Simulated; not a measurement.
**Ligand exchange: C3H8Se + SiH2(OH)(SiH3) → C2H8SeSi + SiH2(CH3)(OH)**

Species: C3H8Se `CC[Se]C`, singlet; SiH2(OH)(SiH3) (disilanol), singlet; C2H8SeSi `CC[Se][SiH3]`, singlet; SiH2(CH3)(OH), singlet. The partners trade CH3 for SiH3: Se–CH3 and Si–SiH3 bonds give way to Se–SiH3 and Si–CH3.

Shapes, held fixed at every level: PBE0-D4/def2-TZVP. Flexible molecules stand in one conformer, not always the lowest. Programs: an electronic-structure code. The zero-point and thermal change to 298 K, harmonic and unscaled (PBE0-D4/def2-TZVP), is +0.3 kJ/mol.

```csv
level,kind,ΔH(298 K) (kJ/mol),less CCSD(T)/def2-TZVPP,core time (sum over the molecules)
SPW92/def2-TZVPP,LDA,-104.6,+5.5,17 s
PBE0-D4/def2-TZVPP,global hybrid,-107.6,+2.5,36 s
r2SCAN0-D4/def2-TZVPP,global hybrid,-116.3,-6.2,62 s
wB97M-V/def2-TZVPP,range-separated hybrid,-117.6,-7.5,2.3 min
B2PLYP/def2-TZVPP,double hybrid,-112.7,-2.6,68 s
CCSD/def2-SVP,coupled cluster or CI,-112.2,-2.1,–
CCSD(T)/def2-TZVPP,coupled cluster or CI,-110.1,0.0,33 min
```

The highest level, CCSD(T)/def2-TZVPP, gives ΔH(298 K) = -110.1 kJ/mol; the levels span -117.6 to -104.6. The column of differences is taken from that level and isn't an error. No measured value is set beside it here. Relativity is left out for Se unless named. Correlated rows may include outer-core shells of Se, which these sets cover unevenly. Core time is wall time times threads, on shared x86 and Arm servers, and rough.

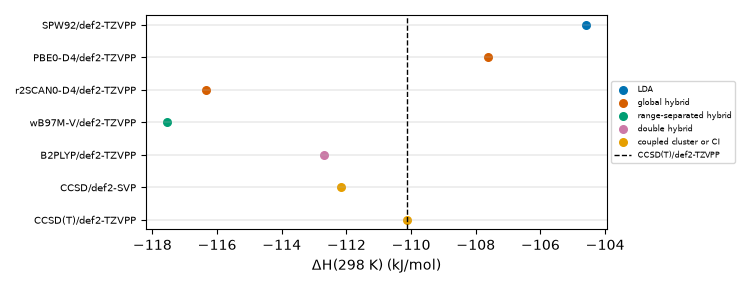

The values of the table, level by level.

Time and hardware: 32 timed runs behind this (inputs of 9 to 12 atoms) took 0.95 s to 4 min of wall time each (median 6 s), on 2 to 4 threads of AMD EPYC 7R13 or Arm Neoverse V1 (where recorded), plus one NVIDIA H100 GPU for one of the runs. Some hosts and some GPUs were shared, so the times are rough. The program was a development build.
